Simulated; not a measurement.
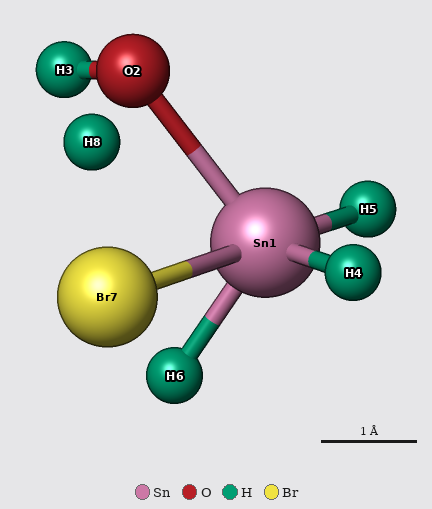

The input geometry (ball-and-stick view, seen at a tilt; atoms are numbered from 1 in the order of the input). Sticks mark near contacts. Bond lengths as drawn: Br–Sn 2.89 Å, H–O 1.01 Å, H–Sn 1.74 Å and O–Sn 2.31 Å.

**Run report: SnH$_{5}$BrO, geometry relaxation (part 1 of 2)**

System: SnH$_{5}$BrO.
Method: RKS PBE0/def2-SVP.

The input holds or restrains some coordinates. It belongs to a series of runs on one base structure; here: pulled along the bonds that form and break, towards end B. Figures and captions count atoms from 1; the log counts them from 0 in places.

**Input file**
```yaml
crystal:
  periodic: [false, false, false]
  atoms:
    - { symbol: Sn, position_ang: [0.0, 0.0, 0.0] }
    - { symbol: O, position_ang: [0.0, 0.0, 2.31] }
    - { symbol: H, position_ang: [-0.9095, -0.2814, 2.6471] }
    - { symbol: H, position_ang: [1.6408, 0.0, -0.5794] }
    - { symbol: H, position_ang: [-0.8195, 1.4198, -0.5794] }
    - { symbol: H, position_ang: [-0.8195, -1.4198, -0.5794] }
    - { symbol: Br, position_ang: [1.5084, -2.2905, 0.9113] }
    - { symbol: H, position_ang: [0.7248, -1.1007, 2.1414] }
basis:
  gaussian: { orbitals: def2-SVP }
hamiltonian:
  xc: pbe0
relax:
  f_tol: 0.15
  max_steps: 25
  restrain:
    - { distance: [0, 6], at: 2.59, k: 30.0 }
    - { distance: [7, 1], at: 1.01, k: 30.0 }
    - { distance: [0, 1], at: 3.16, k: 30.0 }
    - { distance: [7, 6], at: 2.75, k: 30.0 }
```

Launched with:
```bash
dft run input.yaml --threads 2 --pin off --max-ram 3072MiB --backend cpu --events-out ev --progress --plain --runs-dir out
```

**Log**
```
The last accepted step is kept in [file] (removed where the run ends without a failure and the disk answers)
Engine: dft, aarch64-unknown-linux-gnu
Functional definition: PBE0
  parameter a = 0.25
  parameter kappa = 0.804
  parameter beta = 0.06672455060314922
  exchange = (1 - a)*pbe_x(kappa = kappa, mu = beta*pi^2/3) + a*exact_x
  correlation = pbe_c(beta = beta)
1114 factors; integrals over basis functions are off by at most 3.2e-4 eV
mean field evaluation 1: about -77981.3096 eV, gradient 4.1e1 eV
mean field evaluation 2: about -77971.3455 eV, gradient 8.1e1 eV
mean field evaluation 4: about -77984.4663 eV, gradient 3.6e0 eV
mean field evaluation 8: about -77984.5149 eV, gradient 8.1e-2 eV
mean field evaluation 16: about -77984.5149 eV, gradient 6.1e-5 eV
mean field -77984.51489312 eV, -2865.8780625193 hartree, gradient 6.1e-5 eV, S^2 0.000000; 0 other end points of the search recorded, 0 dependent functions left out
the calculation of the forces begins
reference -77984.51492195 eV, -2865.8780635788 hartree; 35, 35 occupied and 62, 62 virtual orbitals, 1114 factors
relax step   1: F+E_penalty+E_count = -77984.51489312 eV  Δ(F+E_penalty+E_count) = +0.000e0 eV  max|allowed force component| = 2.220e0 eV/Å  E_restraint = 25.00588586 eV  max|allowed force component, restraints' pulls added| = 2.551e1 eV/Å  Δτ_max = 0.0000 Å  (26 SCF iters, accepted)
  distance Sn 0 - Br 6 = 2.8900 Å
  distance H 7 - O 1 = 1.3286 Å
  distance Sn 0 - O 1 = 2.3100 Å
  distance H 7 - Br 6 = 1.8822 Å
these checks for a lower state are left out or cut short: starts, cluster_reference, orbital_swaps, neighbouring_geometries, increment
1114 factors; integrals over basis functions are off by at most 5.6e-4 eV
mean field -77984.57733726 eV, -2865.8803572992 hartree, gradient 1.9e-5 eV, S^2 0.000000; 0 other end points of the search recorded, 0 dependent functions left out
[... from here on the field's lines of each further geometry are left out, up to the last ...]
relax step   2: F+E_penalty+E_count = -77984.57733726 eV  Δ(F+E_penalty+E_count) = -6.244e-2 eV  max|allowed force component| = 2.583e0 eV/Å  E_restraint = 10.58372404 eV  max|allowed force component, restraints' pulls added| = 1.609e1 eV/Å  Δτ_max = 0.1949 Å  (34 SCF iters, accepted)
relax step   3: F+E_penalty+E_count = -77984.65235171 eV  Δ(F+E_penalty+E_count) = -7.501e-2 eV  max|allowed force component| = 1.295e0 eV/Å  E_restraint = 2.98926949 eV  max|allowed force component, restraints' pulls added| = 8.091e0 eV/Å  Δτ_max = 0.1948 Å  (29 SCF iters, accepted)
relax step   4: F+E_penalty+E_count = -77984.79989157 eV  Δ(F+E_penalty+E_count) = -1.475e-1 eV  max|allowed force component| = 1.037e0 eV/Å  E_restraint = 0.18671698 eV  max|allowed force component, restraints' pulls added| = 2.467e0 eV/Å  Δτ_max = 0.1940 Å  (29 SCF iters, accepted)
relax step   5: F+E_penalty+E_count = -77985.26213807 eV  Δ(F+E_penalty+E_count) = -4.622e-1 eV  max|allowed force component| = 1.039e0 eV/Å  E_restraint = 0.01476824 eV  max|allowed force component, restraints' pulls added| = 7.735e-1 eV/Å  Δτ_max = 0.1949 Å  (28 SCF iters, accepted)
relax step   6: F+E_penalty+E_count = -77985.68436238 eV  Δ(F+E_penalty+E_count) = -4.222e-1 eV  max|allowed force component| = 1.184e0 eV/Å  E_restraint = 0.00750859 eV  max|allowed force component, restraints' pulls added| = 7.700e-1 eV/Å  Δτ_max = 0.1950 Å  (27 SCF iters, accepted)
relax step   7: F+E_penalty+E_count = -77985.97092649 eV  Δ(F+E_penalty+E_count) = -2.866e-1 eV  max|allowed force component| = 9.452e-1 eV/Å  E_restraint = 0.01118918 eV  max|allowed force component, restraints' pulls added| = 3.458e-1 eV/Å  Δτ_max = 0.1924 Å  (26 SCF iters, accepted)
relax step   8: F+E_penalty+E_count = -77986.13647890 eV  Δ(F+E_penalty+E_count) = -1.656e-1 eV  max|allowed force component| = 9.736e-1 eV/Å  E_restraint = 0.00960039 eV  max|allowed force component, restraints' pulls added| = 4.559e-1 eV/Å  Δτ_max = 0.1925 Å  (28 SCF iters, accepted)
relax step   9: F+E_penalty+E_count = -77986.20223231 eV  Δ(F+E_penalty+E_count) = -6.575e-2 eV  max|allowed force component| = 1.048e0 eV/Å  E_restraint = 0.01163679 eV  max|allowed force component, restraints' pulls added| = 7.015e-1 eV/Å  Δτ_max = 0.1950 Å  (28 SCF iters, accepted)
relax step  10: F+E_penalty+E_count = -77986.23561518 eV  Δ(F+E_penalty+E_count) = -3.338e-2 eV  max|allowed force component| = 5.659e-1 eV/Å  E_restraint = 0.01532654 eV  max|allowed force component, restraints' pulls added| = 1.179e-1 eV/Å  Δτ_max = 0.1560 Å  (28 SCF iters, accepted)
relax step  11: F+E_penalty+E_count = -77986.28590589 eV  Δ(F+E_penalty+E_count) = -5.029e-2 eV  max|allowed force component| = 6.708e-1 eV/Å  E_restraint = 0.01707713 eV  max|allowed force component, restraints' pulls added| = 2.821e-1 eV/Å  Δτ_max = 0.1953 Å  (26 SCF iters, accepted)
relax step  12: F+E_penalty+E_count = -77986.32229985 eV  Δ(F+E_penalty+E_count) = -3.639e-2 eV  max|allowed force component| = 1.046e0 eV/Å  E_restraint = 0.01229596 eV  max|allowed force component, restraints' pulls added| = 5.761e-1 eV/Å  Δτ_max = 0.1994 Å  (27 SCF iters, accepted)
relax step  13: F+E_penalty+E_count = -77986.39174365 eV  Δ(F+E_penalty+E_count) = -6.944e-2 eV  max|allowed force component| = 7.805e-1 eV/Å  E_restraint = 0.01117378 eV  max|allowed force component, restraints' pulls added| = 1.811e-1 eV/Å  Δτ_max = 0.1996 Å  (26 SCF iters, accepted)
relax step  14: F+E_penalty+E_count = -77986.42818615 eV  Δ(F+E_penalty+E_count) = -3.644e-2 eV  max|allowed force component| = 6.918e-1 eV/Å  E_restraint = 0.01292291 eV  max|allowed force component, restraints' pulls added| = 1.485e-1 eV/Å  Δτ_max = 0.1991 Å  (27 SCF iters, accepted)
relax step  15: F+E_penalty+E_count = -77986.43240815 eV  Δ(F+E_penalty+E_count) = -4.222e-3 eV  max|allowed force component| = 1.027e0 eV/Å  E_restraint = 0.01154580 eV  max|allowed force component, restraints' pulls added| = 7.055e-1 eV/Å  Δτ_max = 0.1905 Å  (27 SCF iters, accepted)
relax step  16: F+E_penalty+E_count = -77986.38609583 eV  Δ(F+E_penalty+E_count) = +4.631e-2 eV  max|allowed force component| = 1.811e0 eV/Å  E_restraint = 0.01225780 eV  max|allowed force component, restraints' pulls added| = 1.483e0 eV/Å  Δτ_max = 0.1955 Å  (27 SCF iters, rejected (line search))
the calculation of the forces begins
reference -77986.45400310 eV, -2865.9493234967 hartree; 35, 35 occupied and 62, 62 virtual orbitals, 1115 factors
relax step  17: F+E_penalty+E_count = -77986.45397347 eV  Δ(F+E_penalty+E_count) = -2.157e-2 eV  max|allowed force component| = 7.136e-1 eV/Å  E_restraint = 0.01377405 eV  max|allowed force component, restraints' pulls added| = 6.465e-2 eV/Å  Δτ_max = 0.0977 Å  (28 SCF iters, accepted)
```

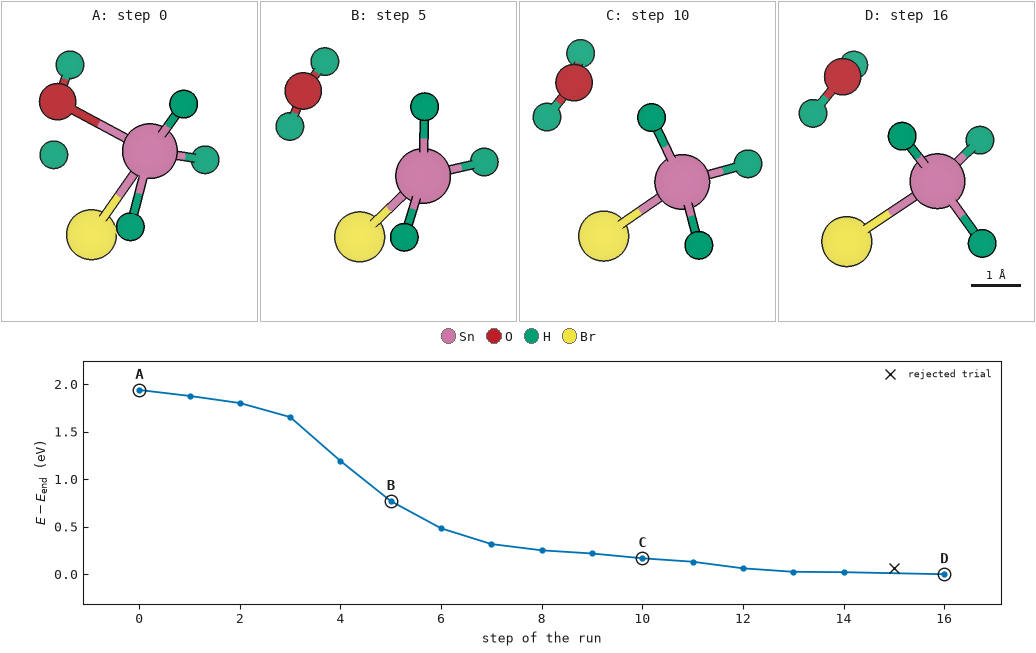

Frames of the restrained relaxation (ball-and-stick view, seen at a tilt) above the curves, on which the letters mark them (the first geometry is step 0 here and step 1 in the log).

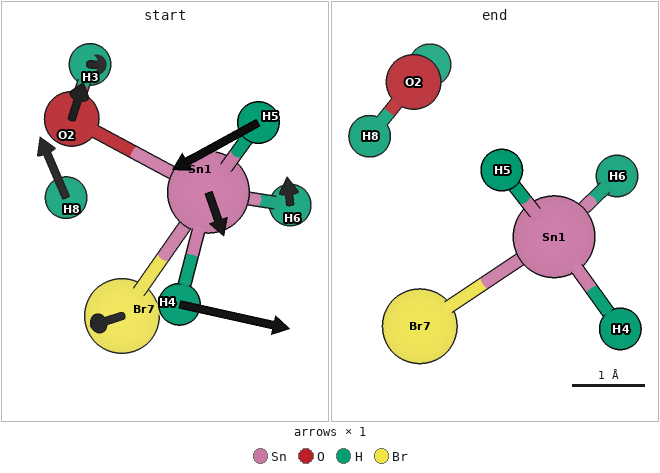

Before (left) and after (right) the restrained relaxation, at one scale (ball-and-stick view, seen at a tilt). The black arrows give the displacements, at true length. The atom that moves furthest after the best rigid fit is H4 (1.59 Å). By element the largest moves are H 1.59 Å, Br 0.88 Å, O 0.67 Å, Sn 0.66 Å. Distances before and after: Sn1–O2 2.310 → 3.158 Å, O2–H8 1.329 → 0.984 Å, Sn1–Br7 2.890 → 2.575 Å, O2–H3 1.010 → 0.965 Å. New bonds form: O2–H8 (1.33 → 0.98 Å). Bonds break: Sn1–O2 (2.31 → 3.16 Å). Among the angles that change: H5–Sn1–Br7 176.6° → 107.4°, H4–Sn1–Br7 67.2° → 102.3°, H6–Sn1–Br7 72.8° → 106.5°. The energy falls by 1.939 eV in 16 geometry steps. Largest force component: 2.2 eV/Å at the start, 0.71 eV/Å at the end. The line search rejected the trial step at point 15 (counted from 0) and went back. (Atoms are counted from 1 in the order of the input.)

```
  distance Sn 0 - Br 6 = 2.5752 Å
  distance H 7 - O 1 = 0.9836 Å
  distance Sn 0 - O 1 = 3.1582 Å
  distance H 7 - Br 6 = 2.7490 Å
1115 factors; integrals over basis functions are off by at most 7.8e-4 eV
mean field -77986.45397347 eV, -2865.9493224079 hartree, gradient 7.7e-6 eV, S^2 0.000000; 1 other end points of the search recorded, 0 dependent functions left out
the calculation of the forces begins
reference -77986.45400310 eV, -2865.9493234967 hartree; 35, 35 occupied and 62, 62 virtual orbitals, 1115 factors
Total energy: -77986.45400310 eV, -2865.9493234967 hartree
Atom 0 at     0.449879    -0.256229    -0.442047 Å, force     0.251473    -0.272498     0.319087 eV/Å
Atom 1 at    -0.654815    -0.167669     2.515287 Å, force     0.702777    -0.345525     0.155624 eV/Å
Atom 2 at    -1.285039    -0.877403     2.689962 Å, force     0.064647     0.017438    -0.024396 eV/Å
Atom 3 at     1.212350    -0.340112    -1.977785 Å, force    -0.020582    -0.003166     0.019691 eV/Å
Atom 4 at     0.536460     1.308222     0.219029 Å, force     0.001291    -0.011855    -0.015320 eV/Å
Atom 5 at    -1.090040    -0.985189    -0.478327 Å, force     0.006443     0.017059    -0.006752 eV/Å
Atom 6 at     1.946572    -1.781403     0.995121 Å, force    -0.292403     0.296464    -0.223053 eV/Å
Atom 7 at     0.210133    -0.572818     2.750361 Å, force    -0.713646     0.302082    -0.224882 eV/Å
Dipole moment:    -0.355460     0.027719    -0.099068 e Å
```

The PBE0/def2-SVP relaxation behind this (8 atoms in its input) took 55 s of wall time on 2 threads of Arm Neoverse V1, with a peak memory of 0.23 GiB. The host was shared, so the time is rough. The program was a development build.
